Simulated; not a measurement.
**B2O (built on the sites of a database entry of Al2O): a soft mode frozen in**

Wanted: the energy along a soft mode of B2O (built on the sites of a database entry of Al2O) and the structure at the end.

Main program and level: unnamed code; DFT PBEsol, scalar-relativistic, plane waves, PAW.

The structure was built from a prototype and need not be the compound's stable phase.

### Step 1. Starting point

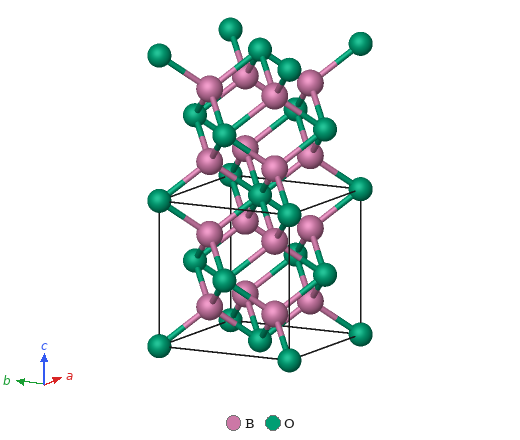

The cell as given, from a free direction (boron pink, oxygen teal). 1×1×2 cells are drawn. This picture shows the conventional cell, with its axes. Some periodic images of atoms are drawn too.

Coordinates:

```cif
data_structure
_symmetry_space_group_name_H-M 'P 1'
_symmetry_Int_Tables_number 1
_cell_length_a 3.4152
_cell_length_b 3.4152
_cell_length_c 3.4152
_cell_angle_alpha 60.000
_cell_angle_beta 60.000
_cell_angle_gamma 60.000
_cell_volume 28.17
loop_
_atom_site_label
_atom_site_type_symbol
_atom_site_fract_x
_atom_site_fract_y
_atom_site_fract_z
_atom_site_occupancy
B1 B 0.25000 0.25000 0.25000 1
B2 B 0.75000 0.75000 0.75000 1
O3 O 0.00000 0.00000 0.00000 1
```

### Step 2. The dispersion

The cell comes from relaxations at this level that are not shown. Stability and thermal properties need the whole zone. Linear response on a 4×4×4 q mesh gives force constants as far as a supercell of that size would.

The input, input.yaml:

```yaml
crystal:
  lattice:
    - [0.0, 2.4148993545, 2.4148993545]
    - [2.4148993545, 0.0, 2.4148993545]
    - [2.4148993545, 2.4148993545, 0.0]
  atoms:
    - { symbol: B, position: [0.25, 0.25, 0.25] }
    - { symbol: B, position: [0.75, 0.75, 0.75] }
    - { symbol: O, position: [0.0, 0.0, 0.0] }
kpoints:
  mp_grid: { grid: [16, 16, 16] }
hamiltonian:
  xc: pbesol
scf:
  occupations: { method: methfessel_paxton, width: 0.15 }
output:
  eigenvalues: true
phonons:
  method: dfpt
  qmesh: [4, 4, 4]
  temperatures: { t_max: 1000, t_step: 50 }
  qpath:
    path:
      - [[0.0, 0.0, 0.0], [0.5, 0.0, 0.5], [0.625, 0.25, 0.625]]
      - [[0.375, 0.375, 0.75], [0.0, 0.0, 0.0], [0.5, 0.5, 0.5], [0.5, 0.25, 0.75], [0.5, 0.0, 0.5]]
    npoints: 10
```

On the command line:

```bash
$ dft run input.yaml --threads 4 --pin off --max-ram 7168MiB --backend cpu --events-out ev --progress --plain --runs-dir out
```

Numbers of over 12 decimals in the logs are rounded to 6 here.

The program printed:

```text
Warning: phonons: the dynamical matrix that this run interpolates holds no multipole term above the dipole-dipole one, and a site of this crystal is no centre of inversion, so its interpolated transverse optical and acoustic branches and sound speeds can stay off near Gamma, and the density of states and the thermodynamics with them. What a run solves at a wave vector of phonons.qpoints, Gamma apart, where the deck admits one, is free of this, and under fd what a larger phonons.supercell samples
Engine: dft, aarch64-unknown-linux-gnu
Pseudopotentials: kind: paw
Pseudopotential: B, paw, valence charge 3, recommended cutoff 420 eV (normal), B.paw
Pseudopotential: O, paw, valence charge 6, recommended cutoff 420 eV (normal), O.paw
Functional definition: PBEsol
  exchange = pbesol_x
  correlation = pbesol_c
Crystal: 3 atoms, lattice volume = 28.166 Å³
Basis set: ecut = 420 eV, 537 PW (Γ), exchange–correlation on 48×48×48 points (8 copies of the dense FFT grid, shifted against one another)
Bands: 10, of which v1, the nominal top of the filled ones, is band 6 counted from 1 (5 counted from 0)
Symmetry: 48 space group operations
k-points: 145 of 4096
Non-local potential: B, projectors of the file, l = 0: 2, l = 1: 2, l = 2: 1
Non-local potential: O, projectors of the file, l = 0: 2, l = 1: 2, l = 2: 1
PAW form: soft (Blöchl's): semilocal exchange-correlation on the pseudo side does not see the compensation charge
PAW frozen core: B, regenerated for the run's functional, and the local potential with it (the file was generated under x = pbe(κ = 0.804, μ = 0.219515), c = pbe(β = 0.066725))
PAW frozen core: O, regenerated for the run's functional, and the local potential with it (the file was generated under x = pbe(κ = 0.804, μ = 0.219515), c = pbe(β = 0.066725))
PAW one-centre angular grid: B, 110 points (default); XC on 64 Gauss nodes
PAW one-centre angular grid: O, 110 points (default); XC on 64 Gauss nodes
Initial density: superposition of atomic densities (neutral atoms: chi_scale 0, normalization atom), corrected by the library's trained network
Initial wavefunctions: pseudopotential atomic-orbital guess
Functional: x = pbesol(κ = 0.804, μ = 0.123457), c = pbesol(β = 0.046)
SCF iter   1: F=—  HF=-856.868117 eV  |F-HF|=—  |Δ(HF+E_count)|=         —  Δρ=2.66e-2  dr2=2.05e-1  ethr=1.77e-3  ⟨swp⟩=4.7  Hψ=8279  notcnv=0
preconditioner: auto → none  [metal: Δε(μ)=0.008 eV  Ē_g=10.542 eV  σ=0.150 eV  W_gap=0.05  n_scr=8 (ndim 8)  ℏωp=24.2 eV  f_vac=0.000  D(μ)=1.74/eV (n_scr^D=14)  sad-step TF]
SCF iter   2: F=—  HF=-856.849591 eV  |F-HF|=—  |Δ(HF+E_count)|=   1.85e-2  S|Δr|=    0.00e0  Δρ=1.67e-2  dr2=8.91e-2  ethr=1.71e-3  ⟨swp⟩=1.0  Hψ=2610  notcnv=0
SCF iter   3: F=—  HF=-856.835186 eV  |F-HF|=—  |Δ(HF+E_count)|=   1.44e-2  S|Δr|=    0.00e0  Δρ=2.02e-3  dr2=1.41e-3  ethr=7.43e-4  ⟨swp⟩=1.1  Hψ=1470  notcnv=0
SCF iter   4: F=—  HF=-856.834935 eV  |F-HF|=—  |Δ(HF+E_count)|=   2.51e-4  S|Δr|=    0.00e0  Δρ=1.32e-4  dr2=1.11e-6  ethr=1.17e-5  ⟨swp⟩=1.3  Hψ=1541  notcnv=0
SCF iter   5: F=—  HF=-856.834937 eV  |F-HF|=—  |Δ(HF+E_count)|=   1.79e-6  S|Δr|=    0.00e0  Δρ=1.76e-5  dr2=6.27e-8  ethr=9.27e-9  ⟨swp⟩=2.1  Hψ=2224  notcnv=0
SCF iter   6: F=—  HF=-856.834937 eV  |F-HF|=—  |Δ(HF+E_count)|=   6.47e-9  S|Δr|=    0.00e0  Δρ=9.10e-7  dr2=1.58e-10  ethr=5.23e-10  ⟨swp⟩=1.8  Hψ=1951  notcnv=0
SCF iter   7: F=-856.834937 eV  HF=-856.834937 eV  |F-HF|=2.27e-13  |Δ(HF+E_count)|=  1.02e-11  S|Δr|=    0.00e0  Δρ=6.29e-8  dr2=8.08e-13  ethr=1.00e-12  ⟨swp⟩=5.1  Hψ=5769  notcnv=0
the search or the solves at the SCF's close seem to have found levels that the self-consistency loop had missed (the run counts 1). By its estimate they hold under 1e-12 electrons; where the run keeps them, the occupations were computed again with them
SCF 1 converged in 7 iterations: F = -856.834937 eV  dr2 = 8.08e-13
  greatest PAW one-centre occupation: 0.908 electrons in one spin orbital (limit 2), on the O atom at site 2 (counted from 0), in its partial waves of l = 0
Initial density: read from a saved state, or passed on in memory by an earlier SCF of this step, an earlier step, the calling program or the single point that the run made first
iter 1 solved again at ethr=1.29e-7 eV; its pass at ethr=3.10e-3 eV (dr2=1.55e-5 eV) is discarded
SCF iter   1: F=—  HF=-856.834936 eV  |F-HF|=—  |Δ(HF+E_count)|=         —  Δρ=5.67e-7  dr2=2.62e-11  ethr=1.29e-7  ⟨swp⟩=2.8  Hψ=11684  notcnv=0
eigensolver tolerance schedule: the retry pair's looser diagonalisation over-reported the residual by 591248.01 of it (diagonalisation noise at an unbounded share of the residual, at the tolerance the schedule requests for it); recorded, not acted on — ethr = c·dr2/N_el stays at c = 1.0e-1
preconditioner: auto → none  [metal: Δε(μ)=0.027 eV  Ē_g=10.628 eV  σ=0.150 eV  W_gap=0.15  n_scr=8 (ndim 8)  ℏωp=24.2 eV  f_vac=0.000  D(μ)=1.76/eV (n_scr^D=14)]
SCF iter   2: F=—  HF=-856.834937 eV  |F-HF|=—  |Δ(HF+E_count)|=   5.33e-7  S|Δr|=    0.00e0  Δρ=2.50e-7  dr2=4.43e-12  ethr=1.00e-12  ⟨swp⟩=1.1  Hψ=5242  notcnv=0
SCF iter   3: F=-856.834937 eV  HF=-856.834937 eV  |F-HF|=5.68e-13  |Δ(HF+E_count)|=  2.39e-12  S|Δr|=    0.00e0  Δρ=1.60e-7  dr2=1.79e-12  ethr=1.00e-12  ⟨swp⟩=1.0  Hψ=3480  notcnv=0
SCF 2 converged in 3 iterations: F = -856.834937 eV  dr2 = 1.79e-12
phonons: the bands overlap, so this run is a metal and interpolates without the dipole-dipole term. If the crystal is really an insulator or semiconductor, its LO-TO splitting is missing
NSCF: frozen V_eff on 145 k-points
NSCF: frozen V_eff on 349 k-points
DFPT response loops at q = (0, 0, 0) (fractional): preconditioner auto → Kerker (q_TF=auto, 2.367 Å⁻¹) (partly filled bands, converged f_vac=0.000); β = 1.00, the filter's whole step (`scf.mixing.beta` (0.50) is not read by the response loops under this deck's `scf.mixing.preconditioner`; to damp them name `kerker` or `kerker_dos`, under which they read `scf.mixing.beta`, and type it under 1.00, their step now; both keys bind the ground state too); Broyden in place of MSR1
NSCF: frozen V_eff on 4352 k-points
DFPT response loops at q = (0, 0, 0.25) (fractional): mixed as the last ones told, above
NSCF: frozen V_eff on 2196 k-points
DFPT response loops at q = (0, 0, -0.5) (fractional): mixed as the last ones told, above
NSCF: frozen V_eff on 2320 k-points
DFPT response loops at q = (0, 0.25, 0.25) (fractional): mixed as the last ones told, above
NSCF: frozen V_eff on 8192 k-points
DFPT response loops at q = (0, 0.25, -0.5) (fractional): mixed as the last ones told, above
NSCF: frozen V_eff on 4352 k-points
DFPT response loops at q = (0, 0.25, -0.25) (fractional): mixed as the last ones told, above
NSCF: frozen V_eff on 1242 k-points
DFPT response loops at q = (0, -0.5, -0.5) (fractional): mixed as the last ones told, above
NSCF: frozen V_eff on 2320 k-points
DFPT response loops at q = (0.25, -0.5, -0.25) (fractional): mixed as the last ones told, above
SCF converged after 7 iterations
Stability not checked: this state was not tested for a lower state beside it, because cold or Methfessel-Paxton smearing, or corrected tetrahedra, fill the levels in a way that the test cannot read (fill_not_monotonic; see scf.lower_state_search)
Free energy (F): -856.834937 eV
Harris-Foulkes:  -856.834937 eV  (|F-HF|=2.27e-13)
Internal energy: -856.837481 eV  (E = F + TS)
E sigma→0 (E₀):  -856.835573 eV
Entropy (-TS):   0.002544 eV (0.848 meV/atom)
Fermi energy:    7.700774 eV
--- Per-component energies (eV) ---
  E_band       = -6.671937
  E_kinetic    = 244.596035
  E_local      = -399.456330  (includes V_loc(G=0)·N_el)
  E_nonlocal   = 78.636117
  E_hartree    = 134.282951
  E_xc         = -130.244139
  E_vxc        = -161.184265  (∫ρ·V_xc dr)
  E_paw        = -300.332368  (= ΣΔE_a)
  E_vpaw       = -37.831525  (= ΣTr[D̂ρ^β])
  E_aug_tail   = 0.002143  (compensation charges beyond the density's cutoff)
  E_ewald      = -484.386598
  E_core_change = 0.064710  (= ΣΔE_core)
  E_smearing   = 0.002544  (= −TS)
  E_closure    = -0.000000  (closes the sum)
  Σ components = -856.834937   (vs F -856.834937, Δ=0.00e0)
--- Band table (eV; the first three rows and the last of 145) ---
  k-point 0: bands = ["-13.6879", "0.2389", "2.0801", "2.0801", "2.0801", "7.3168", "7.3168", "7.3168", "10.0692", "13.8035"]
  k-point 1: bands = ["-13.6632", "0.0067", "2.0424", "2.0424", "2.2378", "7.1836", "7.3891", "7.3891", "10.3158", "13.6590"]
  k-point 2: bands = ["-13.5916", "-0.5193", "1.9404", "1.9404", "2.5293", "6.9626", "7.5860", "7.5860", "10.8556", "13.3040"]
  k-point 144: bands = ["-12.7078", "-1.6921", "-1.6921", "-0.4930", "6.8807", "7.2989", "7.2989", "7.6259", "11.6102", "11.6102"]
--- Phonons (Γ-DFPT): 2 representative perturbations + reference (Σ response iterations 6) ---
  ASR residual: 3.225e-5 → 0.000e0 eV/Å²; symmetrization residual: 6.264e-7 eV/Å²
  ASR residual per site (eV/Å²): 1.35e-5 1.35e-5 3.22e-5
  Γ frequencies (cm⁻¹): -581.16 -581.16 -581.16 -442.86 -442.86 -442.86 0.00 0.00 0.00
--- Phonons (arbitrary-q DFPT): 8 irreducible q on the 4×4×4 mesh ---
  q = [0.0000, 0.0000, 0.0000] (star 1, of the zone-centre solve; hermiticity 1.10e-7, symmetrization 2.24e-14): -581.16 -581.16 -581.16 -442.86 -442.86 -442.86 -0.00 0.00 0.00
  q = [0.0000, 0.0000, 0.2500] (star 8, 2 solved perturbations on 2176 of 4096 k-point pairs; hermiticity 4.71e-8, symmetrization 3.41e-14): -676.14 -612.30 -612.30 -420.66 -409.35 -409.35 -271.55 -271.55 -217.01
  q = [0.0000, 0.0000, -0.5000] (star 4, 2 solved perturbations on 1098 of 4096 k-point pairs; hermiticity 2.17e-6, symmetrization 1.13e-6): -884.96 -695.92 -695.92 -549.11 -490.47 -490.47 -347.19 -347.19 -313.98
  q = [0.0000, 0.2500, 0.2500] (star 6, 4 solved perturbations in 3616 linear systems a pass and spin channel, the states on 1160 of 4096 k-point pairs; hermiticity 4.51e-8, symmetrization 1.49e-14): -712.32 -686.44 -686.44 -447.05 -382.06 -382.06 -337.21 -203.54 -203.54
  q = [0.0000, 0.2500, -0.5000] (star 24, 4 solved perturbations in 12544 linear systems a pass and spin channel, the states on 4096 of 4096 k-point pairs; hermiticity 3.56e-8, symmetrization 6.85e-9): -845.29 -719.43 -708.30 -524.22 -462.36 -423.92 -400.15 -327.40 -250.44
  q = [0.0000, 0.2500, -0.2500] (star 12, 4 solved perturbations in 6672 linear systems a pass and spin channel, the states on 2176 of 4096 k-point pairs; hermiticity 3.98e-8, symmetrization 5.77e-15): -754.78 -707.92 -591.98 -515.26 -438.16 -437.53 -418.01 -357.75 -258.45
  q = [0.0000, -0.5000, -0.5000] (star 3, 4 solved perturbations in 1940 linear systems a pass and spin channel, the states on 621 of 4096 k-point pairs; hermiticity 4.56e-8, symmetrization 1.06e-9): -799.93 -799.93 -791.12 -531.54 -373.21 -343.19 -343.19 -266.50 -266.50
  q = [0.2500, -0.5000, -0.2500] (star 6, 4 solved perturbations in 3498 linear systems a pass and spin channel, the states on 1160 of 4096 k-point pairs; hermiticity 8.79e-7, symmetrization 4.67e-7): -834.96 -834.96 -692.45 -580.26 -490.40 -469.43 -382.32 -382.32 -184.45
  sum rule: each row above includes the acoustic sum rule's correction from the zone centre's row sums; it moved no ω² by more than (0.74 cm⁻¹)²
  mesh force constants: q→R imaginary residual 1.04e-18; ASR residual 3.225e-5 → 0.000e0 eV/Å²; symmetrization residual 1.776e-14 eV/Å²
  interpolated dispersion: 62 rows × 9 modes
  density of states and harmonic sums: on the 24×24×24 q-mesh, interpolated from the force constants of a 4×4×4 supercell (no non-analytic term)
  largest difference from the sums on the solved wave vectors: F 0.00e0 eV, S 0.00e0 and C_V 0.00e0 eV/K
  zero-point energy: -0.000000 eV/cell   skipped modes (ω ≤ 0): 3717, of them read as no rigid motion or as one in doubt: 3714 (9.000e0 modes/cell left out, lowest -884.96 cm⁻¹)   left out of the sums: 1.00e0 of the cell's modes: C_V's classical limit lies that fraction below 3 k_B per atom; for a crystal, a wire or a layer, F and S can be off by more, and a phonons.interpolated_qmesh denser along its periods is the remedy for the sampling
```

Elapsed: 2.9 min, on 4 threads of Arm Neoverse V2, shared host; peak memory 2.9 GiB; 11 min of CPU time.

Reading the cycles: dr2 is the Hartree energy of the density residual (eV), the measure of convergence; HF is the Harris–Foulkes estimate of the energy, which meets the free energy F at convergence.

This step gave:

```yaml
volume_per_atom: 9.389 Å³
gap_on_the_k_mesh: 0 eV
sum_rule_residual_before_enforcement: 3.22e-5 eV/Å²
lowest_frequency_on_the_path: -885.0 cm⁻¹
point_group: m-3m
highest_frequency_on_the_path_or_at_a_solved_wavevector: 0 cm⁻¹
highest_optical_mode_at_the_zone_centre_no_lo_to_term: -442.9 cm⁻¹
lowest_optical_zone_centre_mode: -581.2 cm⁻¹
lowest_mode_on_the_q_mesh_acoustic_modes_at_gamma_apart: -885.0 cm⁻¹
```

Frequencies (cm⁻¹) solved at each irreducible wavevector; negative means imaginary. Frequencies by wavevector, by row:

```
q in reciprocal lattice units  star  mode 1  mode 2  mode 3  mode 4  mode 5  mode 6  mode 7  mode 8  mode 9
                        0 0 0     1  -581.2  -581.2  -581.2  -442.9  -442.9  -442.9       0       0       0
                     0 0 0.25     8  -676.1  -612.3  -612.3  -420.7  -409.4  -409.4  -271.6  -271.6    -217
                     0 0 -0.5     4    -885  -695.9  -695.9  -549.1  -490.5  -490.5  -347.2  -347.2    -314
                  0 0.25 0.25     6  -712.3  -686.4  -686.4  -447.1  -382.1  -382.1  -337.2  -203.5  -203.5
                  0 0.25 -0.5    24  -845.3  -719.4  -708.3  -524.2  -462.4  -423.9  -400.1  -327.4  -250.4
                 0 0.25 -0.25    12  -754.8  -707.9    -592  -515.3  -438.2  -437.5    -418  -357.8  -258.4
                  0 -0.5 -0.5     3  -799.9  -799.9  -791.1  -531.5  -373.2  -343.2  -343.2  -266.5  -266.5
              0.25 -0.5 -0.25     6    -835    -835  -692.5  -580.3  -490.4  -469.4  -382.3  -382.3  -184.4
```

Interpolated from a 4×4×4 q mesh. The phonon branches at the labelled points (cm⁻¹):

```
    point  branch 1  branch 2  branch 3  branch 4  branch 5  branch 6  branch 7  branch 8  branch 9
        Γ      -581      -581      -581      -443      -443      -443         0         0         0
        X      -800      -800      -791      -532      -373      -343      -343      -266      -266
        U      -808      -786      -740      -564      -470      -416      -413      -342      -214
jump to K      -808      -786      -740      -564      -470      -416      -413      -342      -214
        Γ      -581      -581      -581      -443      -443      -443         0         0         0
        L      -885      -696      -696      -549      -490      -490      -347      -347      -314
        W      -835      -835      -692      -580      -490      -469      -382      -382      -184
        X      -800      -800      -791      -532      -373      -343      -343      -266      -266
```

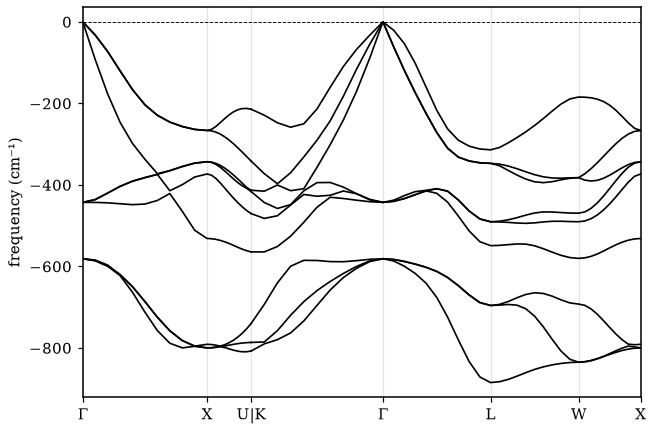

Phonon branches along the path.

Symmetry leaves 8 wavevectors to solve. The lowest mode among them, the acoustic zeros apart, lies at q = (0, 0, -0.5) and is imaginary, 885.0i cm⁻¹, so the energy falls along it.

### Step 3. The mode frozen in, largest atomic shift 0 Å

The mode followed lies at q = (0, 0, -0.5) with frequency 885.0i cm⁻¹, the softest among the wavevectors solved. At small amplitude the distorted cell has space group no. 166 by a symmetry search on the positions. The undistorted cell that holds it gives the zero of energy on the same k mesh.

System of this step: B2O (built on the sites of a database entry of Al2O). The structure is cubic, space group Fm-3m (No. 225). The conventional cell has a = 4.830 Å, b = 4.830 Å, c = 4.830 Å, α = 90.00°, β = 90.00°, γ = 90.00°. Nearest to B lie 4 O at 2.09 Å. Nearest to O lie 8 B at 2.09 Å. Farther neighbours and most contacts between anions are not listed.

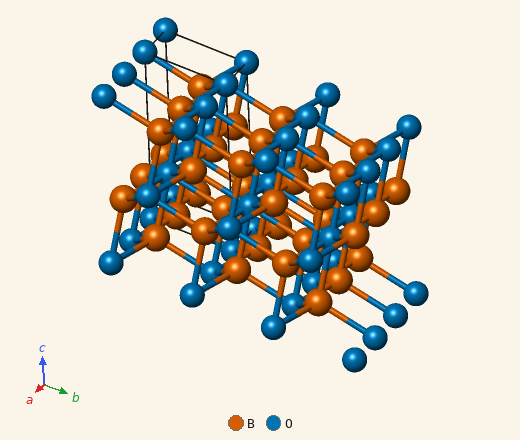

The cell of this step (boron orange, oxygen blue). Bonds to atoms that aren't drawn are left out. 3×3×1 cells are drawn. Some periodic images of atoms are drawn too.

The input, input.yaml:

```yaml
crystal:
  lattice:
    - [0.0, 2.4148993545, 2.4148993545]
    - [-2.4148993545, 2.4148993545, 0.0]
    - [-2.4148993545, -2.4148993545, 4.829798709]
  atoms:
    - { symbol: B, position: [0.75, 0.625, 0.875] }
    - { symbol: B, position: [0.75, 0.125, 0.375] }
    - { symbol: B, position: [0.25, 0.875, 0.625] }
    - { symbol: B, position: [0.25, 0.375, 0.125] }
    - { symbol: O, position: [0.0, 0.5, 0.5] }
    - { symbol: O, position: [0.0, 0.0, 0.0] }
kpoints:
  mp_grid: { grid: [12, 12, 12] }
hamiltonian:
  xc: pbesol
scf:
  occupations: { method: methfessel_paxton, width: 0.15 }
output:
  forces: true
  stress: true
  eigenvalues: true
```

The program printed:

```text
[...]
Crystal: 6 atoms, lattice volume = 56.332 Å³
Basis set: ecut = 420 eV, 1105 PW (Γ), exchange–correlation on 48×48×80 points (8 copies of the dense FFT grid, shifted against one another)
Bands: 18, of which v1, the nominal top of the filled ones, is band 12 counted from 1 (11 counted from 0)
Symmetry: 24 space group operations
[...]
k-points: 189 of 1728
[...]
k-point 0: bands = [... 8 lower, 2.0861, 2.6099, 7.3145, 7.3146, 7.3146, 8.3669, 8.5262, 8.5262, ... 2 higher]
  k-point 1: bands = [... 8 lower, 2.1590, 2.6207, 7.2499, 7.3472, 7.3472, 8.3026, 8.5211, 8.5211, ... 2 higher]
  k-point 2: bands = [... 8 lower, 2.3365, 2.6517, 7.1027, 7.4409, 7.4409, 8.1236, 8.5023, 8.5023, ... 2 higher]
  k-point 188: bands = [... 8 lower, 5.1235, 5.1235, 7.5679, 7.5679, 7.9471, 7.9471, 8.9722, 8.9722, ... 2 higher]
[key lines of the parts left out:]
SCF converged after 6 iterations
Free energy (F): -1713.668513 eV
Fermi energy:    7.698445 eV
P = ⅓ Tr σ = -0.0318 GPa (-0.318 kbar)
```

Elapsed: 1.6 s, on 4 threads; peak memory 0.43 GiB.

This step gave:

```yaml
pressure: -0.03181 GPa
energy_from_the_undistorted_cell: 0 meV/atom
```

The run ends at a pressure of -0.03 GPa, with forces up to 0.017 eV/Å.

(Continued in part 2 of 3.)

[Logs are printed without paths, hosts, clocks, repeated set-up lines and the standing remarks that a program may print on its own settings, such as how far it seeks lower states.]

[Hosts, paths, dates, database ids (printed as entryN), source tags and the programs' standing remarks are cut or masked in the printed files.]
